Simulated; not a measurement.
For Eu³⁺ in [Xe] 4f6, the spin moment of the 4f shell is fixed at a series of values. The calculation used the in-house radial solver at this level: scalar-relativistic Kohn-Sham, BLYP, spin-polarised, spherical densities, point nucleus. Wanted, and plotted below: the energy and the exchange splitting.

The energy falls with the moment, to −6.74 eV at M = 6 μB, the largest moment run, in line with Hund's first rule (at fractional spins the functional's fractional-spin error adds to the fall). A fit E = −I M²/4 gives an exchange integral I of about 0.75 eV, and the exchange splitting grows nearly in proportion to M, to 4.46 eV (0.74 eV per μB).

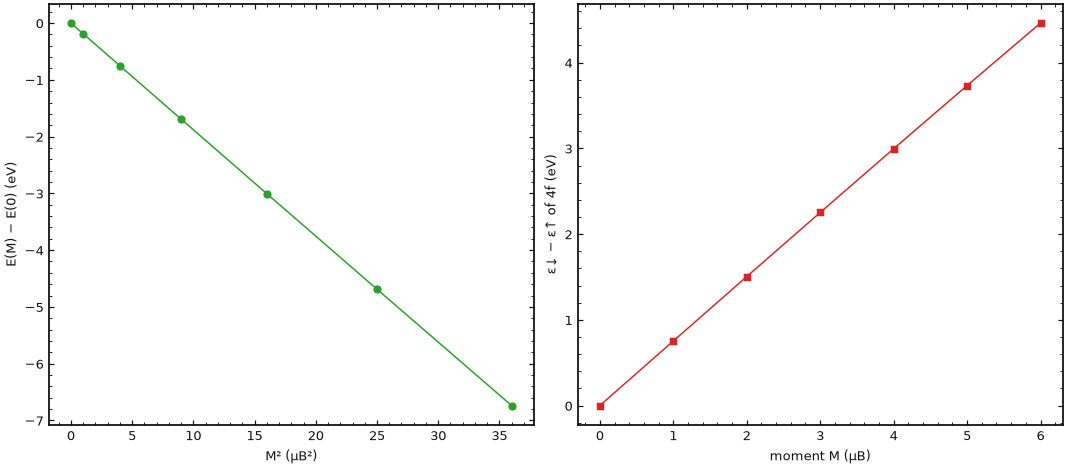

Cost: 7 timed runs behind this needed 0.25 to 0.26 s of wall time each (median 0.26 s), on one thread (processor not recorded).
